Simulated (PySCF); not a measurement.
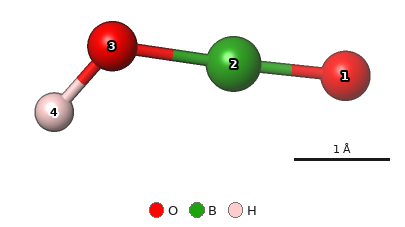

The structure (ball-and-stick view, seen at a tilt; atoms are numbered from 1 in the order of the input).

# Single-point calculation, with input and output: BHO2 (charge +1)

- system: BHO2, charge +1, multiplicity 2
- method: MP2/STO-3G, UHF (PySCF 2.14.0)

The geometry is that of the parent species in another charge or spin state. The geometry comes from this level: PBE0-D4/def2-TZVP.

**What the program printed**
```
WARN: HOMO -0.428038652406072 >= LUMO -0.428038652406072

converged SCF energy = -172.41141520285  <S^2> = 0.8370305  2S+1 = 2.0852151
E(UMP2) = -172.53354123682  E_corr = -0.122126033970279
E(SCS-UMP2) = -172.532495346211  E_corr = -0.121080143361149
Final energy -172.53354123682044
```

This output came from the following input.

**Input file (calc.py)**
```python
from pyscf import gto, scf, mp

system = gto.Mole()
system.atom = [
    ('O', (-1.555100, 0.523500, 0.428500)),
    ('B', (-0.423900, 0.132000, 0.248600)),
    ('O', (0.816700, -0.302000, 0.108600)),
    ('H', (1.162300, -0.353500, -0.785700)),
]
system.spin = 1
system.basis = 'sto-3g'
system.max_memory = 1860
system.verbose = 3
system.charge = 1
system.build()

mf = scf.UHF(system)
mf.conv_tol = 1e-10
mf.kernel()
if not mf.converged:
    mf = mf.newton().run(mf.mo_coeff, mf.mo_occ)

pt = mp.MP2(mf, frozen=3).run()
energy = pt.e_tot
print('Final energy', energy)
```

Launched with:
```bash
OMP_NUM_THREADS=1 python calc.py
```

**Summary**

- outcome: converged
- total energy: −172.533541 hartree
- SCF energy: −172.411415 hartree
- correlation energy: −0.122126 hartree
- basis functions: 16
- ⟨S²⟩: 0.837
- hardware: 1 thread of Arm Neoverse V1, 24 GiB of memory available, shared host
- wall time: 0.99 s
- peak memory: 0.11 GiB

**Remarks**

Also noted for this run: dipole of an ion depends on the origin. ⟨S²⟩ is 0.84 against 0.75 for a pure state: the solution is spin-contaminated.
